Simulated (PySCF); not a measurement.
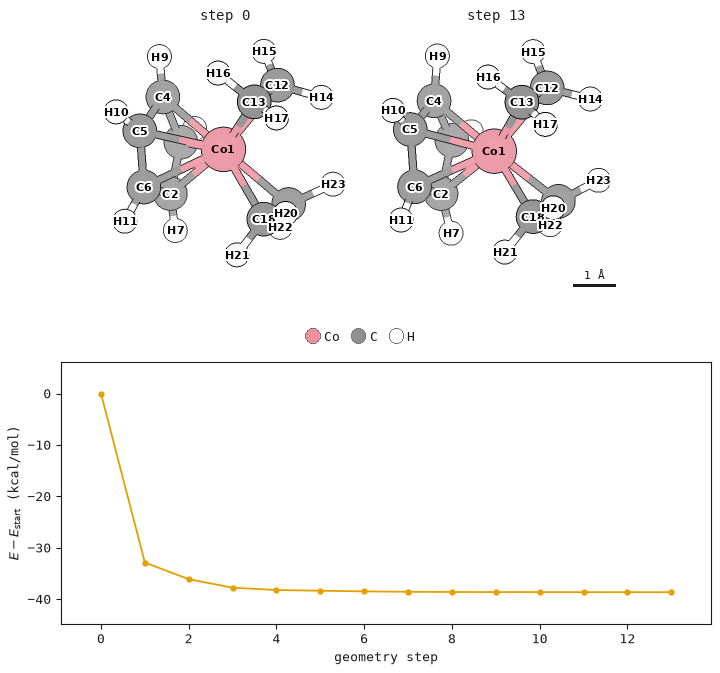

First and last geometry of a relaxation of C$_{9}$H$_{13}$Co, with the history of the run. A ball-and-stick model, seen at a tilt.

The start comes from GFN2-xTB. Its atoms were then displaced at random by about 0.03 Å.

Computed with PySCF, PBE0-D3(BJ)/def2-SVP geometry optimisation, gas phase. 

Read the history and describe the run.

It converged. An H atom moves most after the best rigid fit: 0.18 Å. Largest moves by element: H 0.18 Å, Co 0.11 Å, C 0.10 Å. Some distances before and after: C–C 1.539 → 1.419 Å, C–Co 2.108 → 2.005 Å, C–H 0.997 → 1.089 Å, C–H 1.178 → 1.093 Å. Bond angles that change, for instance: Co–C–H 136.1° → 124.5°, C–C–H 117.2° → 126.6°, Co–C–H 132.4° → 123.8°. The energy falls by 38.6 kcal/mol in 13 geometry steps. The run took 5.2 min on 2 threads of Intel(R) Xeon(R) Platinum 8488C, on a shared host.

| step | E − E(0), kcal/mol |
| --- | --- |
| 0 | 0.00 |
| 1 | -32.88 |
| 2 | -36.12 |
| 3 | -37.77 |
| 4 | -38.22 |
| 5 | -38.36 |
| 6 | -38.49 |
| 7 | -38.57 |
| 8 | -38.61 |
| 9 | -38.62 |
| 10 | -38.63 |
| 11 | -38.64 |
| 12 | -38.64 |
| 13 | -38.65 |
